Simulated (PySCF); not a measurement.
```yaml
atoms:
  - { symbol: C, position_ang: [3.2313, -1.2174, -0.6318] }
  - { symbol: C, position_ang: [1.8318, -0.7325, -0.4320] }
  - { symbol: C, position_ang: [1.3383, -0.2582, 0.7030] }
  - { symbol: Si, position_ang: [-0.4407, 0.3676, 0.9111] }
  - { symbol: N, position_ang: [-0.4036, 1.9872, 0.2881] }
  - { symbol: C, position_ang: [0.5884, 2.9589, 0.6783] }
  - { symbol: B, position_ang: [-1.7630, -0.6865, -0.0836] }
  - { symbol: C, position_ang: [-1.8685, -2.2291, 0.2097] }
  - { symbol: C, position_ang: [-2.7039, -0.0479, -1.1730] }
  - { symbol: H, position_ang: [3.8021, -1.1506, 0.2918] }
  - { symbol: H, position_ang: [3.2295, -2.2542, -0.9701] }
  - { symbol: H, position_ang: [3.7308, -0.6230, -1.3975] }
  - { symbol: H, position_ang: [1.2029, -0.7853, -1.3133] }
  - { symbol: H, position_ang: [1.9988, -0.2287, 1.5628] }
  - { symbol: H, position_ang: [-0.6189, 0.3568, 2.3966] }
  - { symbol: H, position_ang: [-1.2895, 2.4291, 0.0928] }
  - { symbol: H, position_ang: [0.3551, 3.4443, 1.6332] }
  - { symbol: H, position_ang: [1.5442, 2.4504, 0.7804] }
  - { symbol: H, position_ang: [0.6832, 3.7326, -0.0868] }
  - { symbol: H, position_ang: [-1.0080, -2.7166, -0.2531] }
  - { symbol: H, position_ang: [-2.7577, -2.7143, -0.1895] }
  - { symbol: H, position_ang: [-1.7974, -2.4664, 1.2700] }
  - { symbol: H, position_ang: [-3.1482, -0.7641, -1.8627] }
  - { symbol: H, position_ang: [-2.2146, 0.7296, -1.7572] }
  - { symbol: H, position_ang: [-3.5331, 0.4426, -0.6581] }
```

Geometry: GFN2-xTB.

Computed with PBE0/pcSseg-1, SCF density, gas phase, non-relativistic in PySCF 2.14.0.

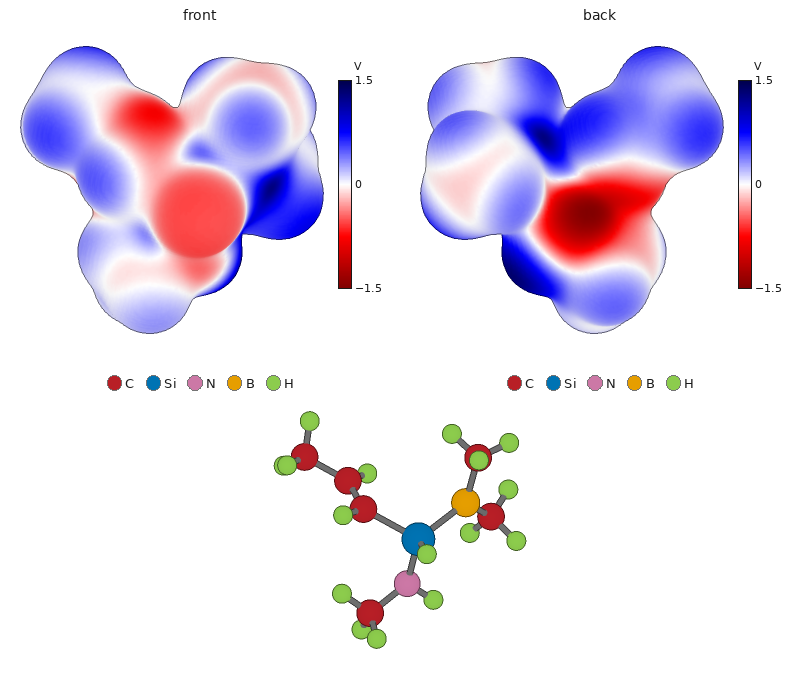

C6H16BNSi. The electrostatic potential painted on the density surface at 0.002 e/bohr³, seen from the front and from behind; red is negative and blue positive. The bare structure is drawn below in the same view.

Where is the surface potential most negative and most positive?

The most negative region (about −1.4 V) lies over N5, the most positive (about +1.3 V) over B7 and H16. N5 is a likely acceptor of a hydrogen bond.

What dipole moment does the calculation give?

Its dipole moment is 0.78 D.

The PBE0/pcSseg-1 NMR shielding run behind this (25 atoms in its input) took 2.2 min of wall time on one thread of Arm Neoverse N1, with a peak memory of 1.1 GiB. The host was shared with other jobs, which can slow a run.
